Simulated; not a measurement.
**C4H13GeN (GeH2Me(NMeEt)) (charge +1, doublet): density, localisation and related maps**

Input file:

```
crystal:
  periodic: [false, false, false]
  atoms:
    - {symbol: Ge, position_ang: [0.696496, 1.342602, 0.618967]}
    - {symbol: H, position_ang: [0.646291, 1.141288, 2.139243]}
    - {symbol: H, position_ang: [2.075920, 1.128048, -0.009751]}
    - {symbol: C, position_ang: [-0.351035, 2.833687, -0.065241]}
    - {symbol: H, position_ang: [-1.377841, 2.801869, 0.326343]}
    - {symbol: H, position_ang: [-0.365759, 2.822779, -1.164472]}
    - {symbol: H, position_ang: [0.124859, 3.766701, 0.274735]}
    - {symbol: N, position_ang: [-0.276744, -0.258976, -0.003082]}
    - {symbol: C, position_ang: [-1.603245, -0.542777, 0.479115]}
    - {symbol: C, position_ang: [0.319309, -1.193926, -0.935844]}
    - {symbol: C, position_ang: [1.219140, -2.208395, -0.194117]}
    - {symbol: H, position_ang: [-2.330392, -0.371350, -0.340694]}
    - {symbol: H, position_ang: [-1.689029, -1.608040, 0.759891]}
    - {symbol: H, position_ang: [-1.869597, 0.093898, 1.333348]}
    - {symbol: H, position_ang: [-0.479430, -1.721894, -1.480812]}
    - {symbol: H, position_ang: [0.928580, -0.625308, -1.657386]}
    - {symbol: H, position_ang: [1.645404, -2.895145, -0.940157]}
    - {symbol: H, position_ang: [2.047286, -1.707236, 0.328322]}
    - {symbol: H, position_ang: [0.639788, -2.797808, 0.531585]}
basis:
  gaussian: {orbitals: def2-TZVP, initial_orbitals: start.molden}
total_charge: 1
magnetization: {spin_polarized: true, initial_magnetization: 1}
hamiltonian: {xc: pbe0, dispersion: d4}
scf: {omitted_lower_state_checks: [starts]}
output: {orbitals: {seedname: orbitals}}
```

Run with:

```sh
dft run in.yaml --threads 4 --pin off --events-out ev --progress --plain --max-ram 8704MiB
```

Geometry: B3LYP-D4/def2-SVP.

Level of theory: UKS PBE0-D4/def2-TZVP.

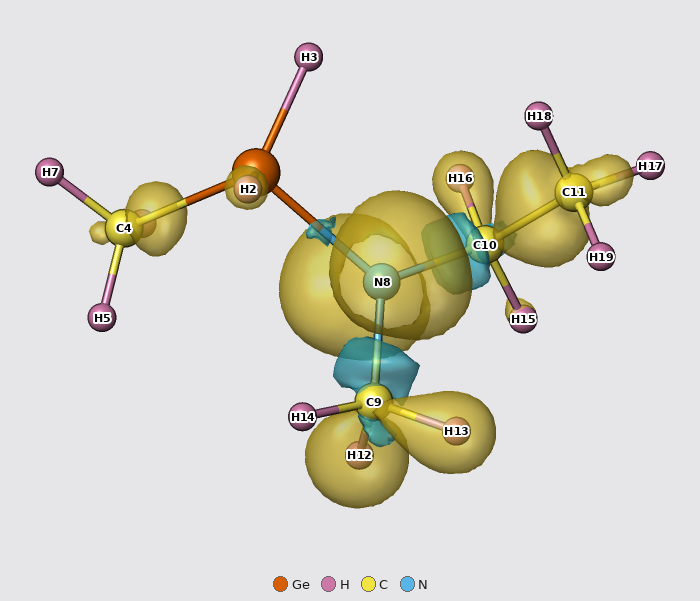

Figure 1. Isosurfaces of the spin density (α minus β) at +0.02 (yellow) and −0.02 e/Å³ (cyan), seen across its widest extent.

Which atoms carry the spin?

Answer. The unpaired spin (1 electron) lies mostly on N8 (about 0.7), in electrons by Hirshfeld's partition.

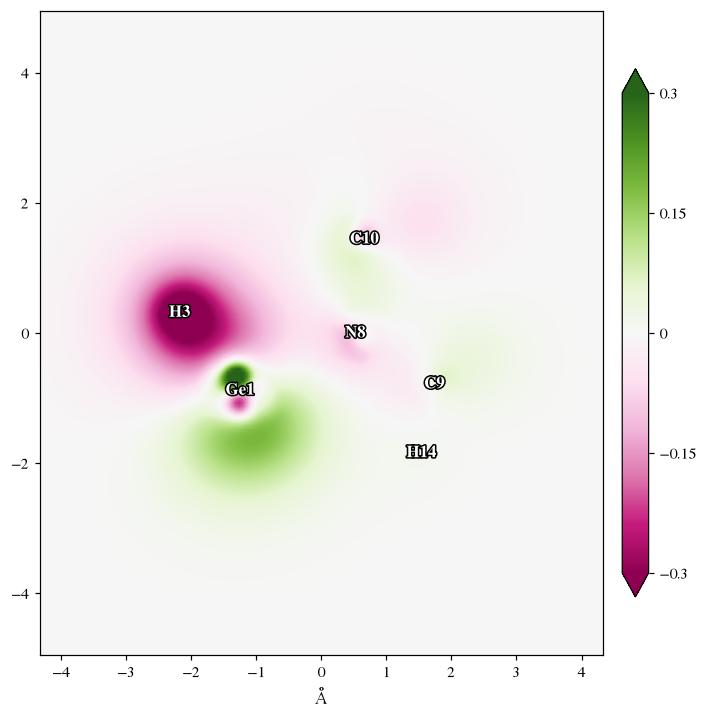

Figure 2. The HOMO−1 (α) on the plane of atoms Ge1, N8 and C9 (values in Å⁻³ᐟ²; the overall sign is arbitrary).

Describe this orbital and give its energy.

Answer. By Hirshfeld shares it lies mainly on Ge1 (about 25 %), C4 (about 25 %), H3 (about 15 %) and N8 (about 10 %). Its energy is −13.98 eV.

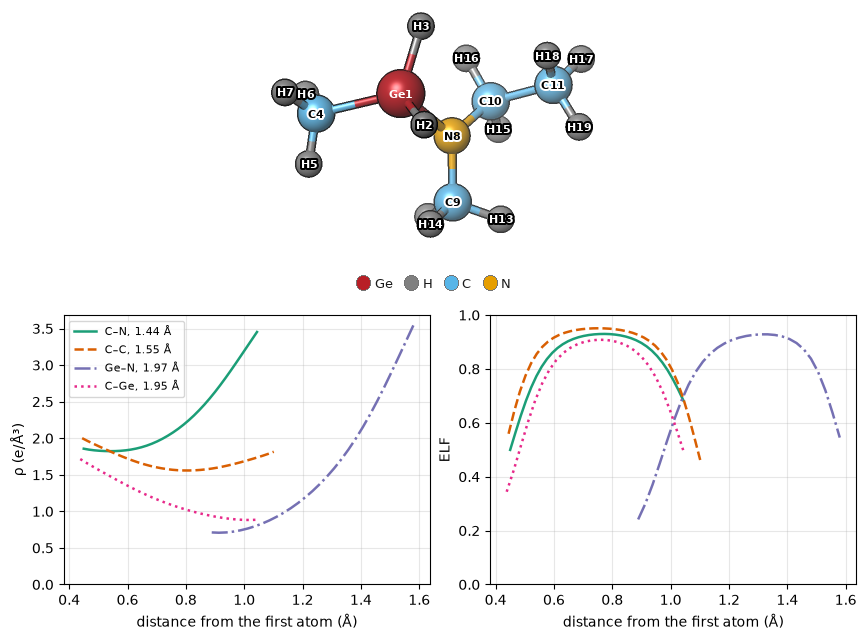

Figure 3. Electron density and electron localisation function along straight lines between neighbouring atoms. The curves leave out the atomic cores. The structure is drawn too.

What can be read from the curves?

Answer. C–N (1.44 Å): ρ at the midpoint is about 2 e/Å³; the ELF peaks at about 0.95 between the atoms, as expected for localised, covalent bonding.
C–C (1.55 Å): ρ is about 1.6 e/Å³ halfway; the ELF peaks at about 0.95 between the atoms; localised, covalent bonding.
Ge–N (1.97 Å): ρ is about 0.74 e/Å³ halfway; the ELF peaks at about 0.95 in the valence shell of N, 0.6 Å from its nucleus, and is about 0.55 at the midpoint.
C–Ge (1.95 Å): ρ is about 0.89 e/Å³ halfway; the ELF peaks at about 0.90 between the atoms (a shared electron pair).

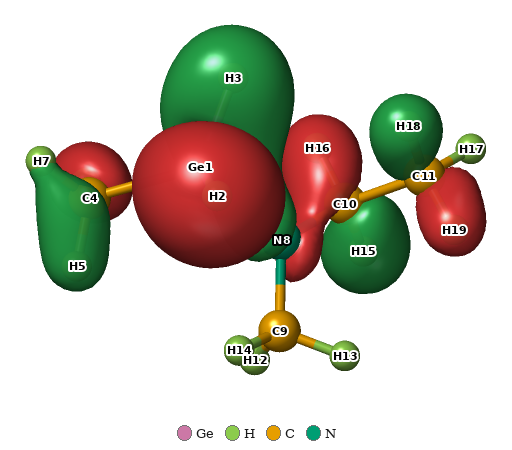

Figure 4. The HOMO−1 (β) at ±0.1 Å⁻³ᐟ² (green and red are the two phases), seen at a tilt.

What is the character of this orbital?

Answer. By Hirshfeld shares it lies mainly on Ge1 (about 25 %), H2 (about 20 %), H3 (about 10 %) and C10 (about 10 %). Its energy is −14.08 eV.

The PBE0-D4/def2-TZVP single point behind this (19 atoms in its input) took 14 s of wall time on 4 threads of Arm Neoverse V2. The host was shared with other jobs. The program was a development build.
